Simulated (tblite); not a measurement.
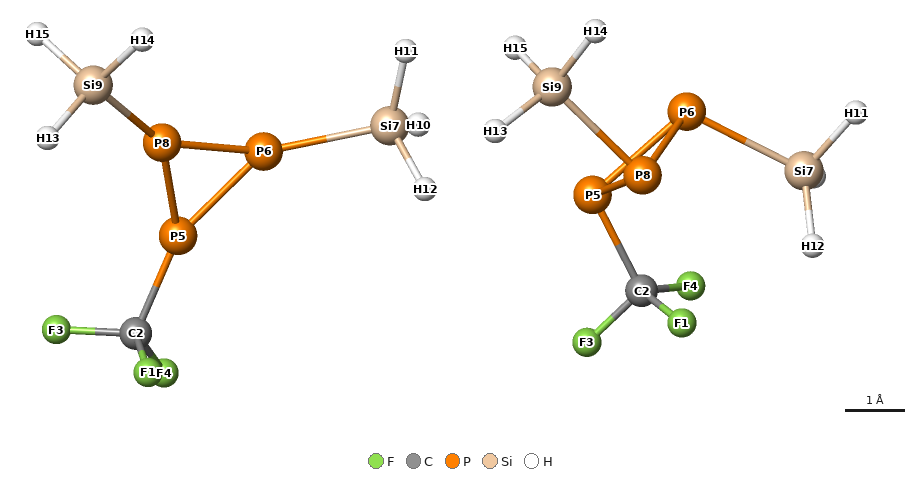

Two geometries of CH$_{6}$F$_{3}$P$_{3}$Si$_{2}$, drawn at one scale. One is the start of a relaxation, the other its converged end. The picture is a ball-and-stick view, seen at a tilt.

These are results of GFN2-xTB geometry optimisation, gas phase (tblite), not measurements. 

> Which of the two is the end point?

The right one is the relaxed one. After 113 geometry steps the energy has fallen by 123.2 kcal/mol. The atom that moves furthest after the best rigid fit is F4 (1.90 Å). Largest moves by element: F 1.90 Å, H 1.60 Å, Si 1.11 Å, P 1.10 Å, C 1.09 Å. Some distances before and after: P6–P8 2.064 → 2.185 Å, P5–P6 2.080 → 2.173 Å, P8–Si9 2.204 → 2.274 Å, P6–Si7 2.214 → 2.282 Å. Among the angles between lasting bonds that change: P5–P8–Si9 150.0° → 95.8°, C2–P5–P6 158.1° → 105.2°, P6–P8–Si9 149.9° → 98.0°.

Time and hardware: the GFN2-xTB geometry optimisation behind this (15 atoms in its input) took 1.1 s of wall time on one thread of Arm Neoverse V2, with a peak memory of 0.18 GiB. The host was shared with other jobs, which can slow a run.
